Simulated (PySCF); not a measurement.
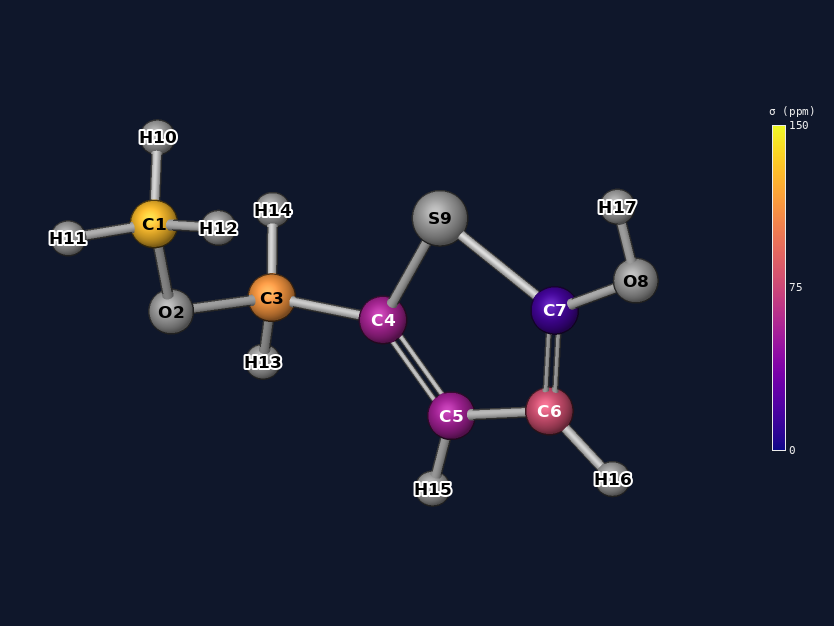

Atoms are coloured by their isotropic NMR shieldings (C only, the others grey). Geometry: an image of a reaction path computed with GFN2-xTB, not a minimum. Properties computed with GIAO PBE0/pcSseg-1 NMR shielding, non-relativistic, gas phase (PySCF 2.14.0).

> Which C atom is the most shielded (lowest chemical shift)?

C1 (128.5 ppm).

> Which C atom is the least shielded (highest chemical shift)?

C7 (16.1 ppm).

> How wide is the range of C shifts?

112.4 ppm.

Give the isotropic NMR shieldings of the C atoms atom by atom.

```json
{"atom": "C1", "σ (ppm)": "128.5"}
{"atom": "C3", "σ (ppm)": "113.6"}
{"atom": "C4", "σ (ppm)": "56.5"}
{"atom": "C5", "σ (ppm)": "54.9"}
{"atom": "C6", "σ (ppm)": "79.4"}
{"atom": "C7", "σ (ppm)": "16.1"}
```

The PBE0/pcSseg-1 NMR shielding run behind this (17 atoms in its input) took 41 s of wall time on one thread (processor not recorded).
